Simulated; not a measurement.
WH2Cl4: several calculations on one system

### Relaxation

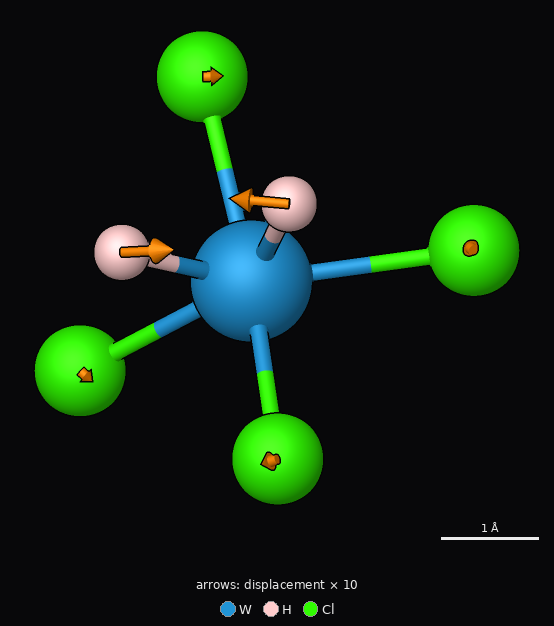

This is a relaxation of WH$_{2}$Cl$_{4}$. The starting structure is drawn; orange arrows show the displacements, magnified 10 times. The two geometries are superimposed by the best rigid fit.

A ball-and-stick model, seen at a tilt.

The run was meant to prepare an end point of a later path (reaction) calculation, from a guessed geometry; whether the relaxed structure still is that end point isn't judged here.

These are results of RKS PBE-D4/def2-SVP, not measurements. (no spin polarisation; force threshold 0.03 eV/Å; at most 50 steps)

Question: Which element moves most?

Answer: Hydrogen: up to 0.065 Å, against 0.023 Å for chlorine.

Question: What happened in the run?

Answer: The energy falls by 2.90 kJ/mol in 1 accepted move (2 points after the start). The largest force component goes from 0.42 to 0.017 eV/Å. The line search rejected the trial step at point 1 of the run, counted from 0. The largest moves after the best rigid fit, 0.065 Å, are those of H atoms. Largest moves by element: H 0.065 Å, Cl 0.023 Å, W 0.006 Å. Some distances before and after: H–W 1.711 → 1.684 Å, Cl–W 2.288 → 2.282 Å, Cl–W 2.331 → 2.327 Å. Among the angles between lasting bonds that change: H–W–H 65.6° → 62.0°, H–W–Cl 77.3° → 79.6°.

### Relaxation

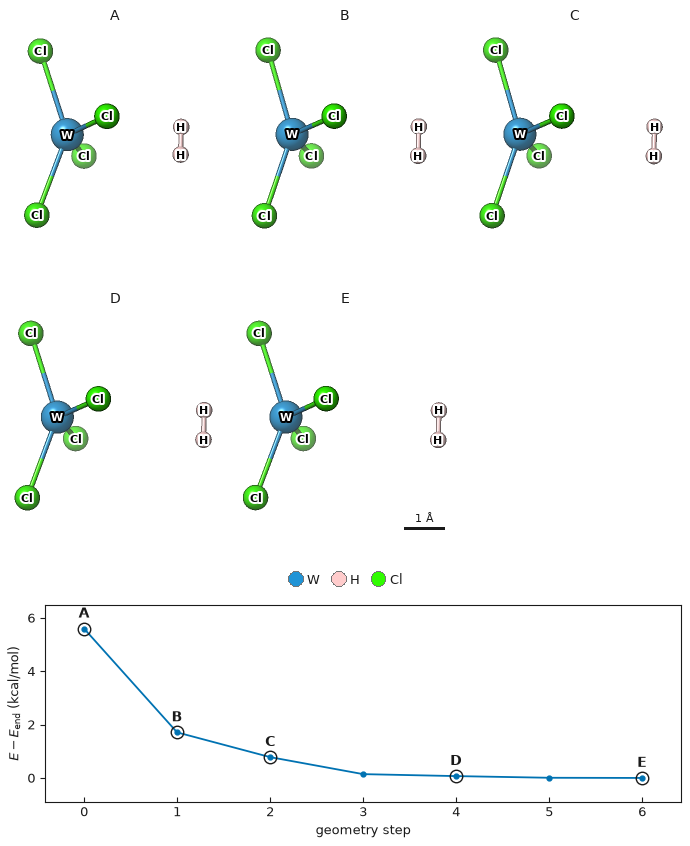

Frames of a relaxation of WH$_{2}$Cl$_{4}$, marked on the history of the run. Style: ball-and-stick. Shown at a tilt.

The run was meant to prepare an end point of a later path (reaction) calculation, from a guessed geometry; whether the relaxed structure still is that end point isn't judged here.

Method: RKS PBE-D4/def2-SVP. (no spin polarisation; force threshold 0.03 eV/Å; at most 50 steps)

**Describe the path.**

The largest moves after the best rigid fit, 0.71 Å, are those of H atoms. Largest moves by element: H 0.71 Å, W 0.29 Å, Cl 0.29 Å. Some distances before and after: H–W 2.930 → 3.927 Å, H–H 0.719 → 0.768 Å, Cl–W 2.267 → 2.263 Å. After 6 geometry steps the energy has fallen by 5.60 kcal/mol. Largest force component: 1.5 eV/Å at the start, 0.015 eV/Å at the end. From step 0 to 1: H atoms move most (0.20 Å), energy −3.89 kcal/mol. From step 1 to 2: H atoms move most (0.15 Å), energy −0.93 kcal/mol. From step 2 to 4: H atoms move most (0.25 Å), energy −0.71 kcal/mol. From step 4 to 6: H atoms move most (0.12 Å), energy −0.07 kcal/mol.

Limits of the set-up: the start holds two separate molecules, 2.9 Å apart at their closest, whose relative position is a soft coordinate.

### Path

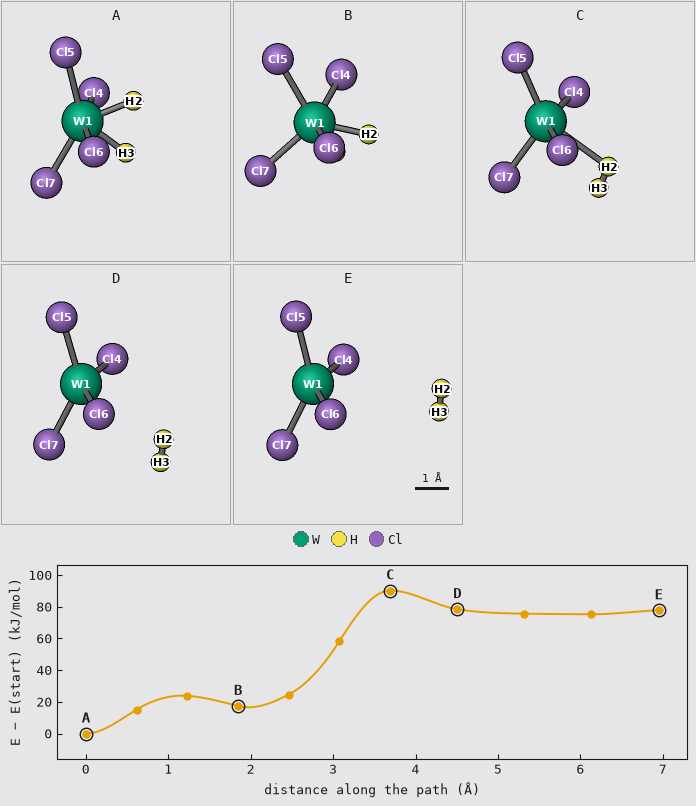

A nudged-elastic-band calculation for WH2Cl4. Images are numbered from 0 (start) to 10 (end). Frames A to E are images 0, 3, 6, 7, 10. The picture is a ball-and-stick view, seen from a free direction.

Level of theory: RKS PBE-D4/def2-SVP. Run with 9 movable images; climbing image; force threshold 0.05 eV/Å; iteration limit 60; starting path through a guess of the saddle point.

**Describe the mechanism and the energy profile.**

Forward barrier 90.3 kJ/mol, backward barrier 12.5 kJ/mol, with image 6 at the top; the reaction energy is +77.7 kJ/mol. The profile has 2 maxima (images 2, 6) with a dip at image 3 (+17.4 kJ/mol), so the process runs in steps. The path has more than one stage, and so few images may leave a stage unresolved. Breaking: W1–H2 (1.68 → 2.39 at the top → 3.93 Å), W1–H3 (1.68 → 2.70 at the top → 3.93 Å). Forming: H2–H3 (1.73 → 0.78 at the top → 0.77 Å). The band converged in 19 iterations. The largest component of the band force went from 2.6 to 0.039 eV/Å. The climbing image converged on the top of the path. Its vibrational analysis gives one imaginary mode (289i cm⁻¹), as a transition state must have.

The run took 5.1 min on 4 threads of Arm Neoverse V2, on a shared host, peak memory 0.27 GiB.
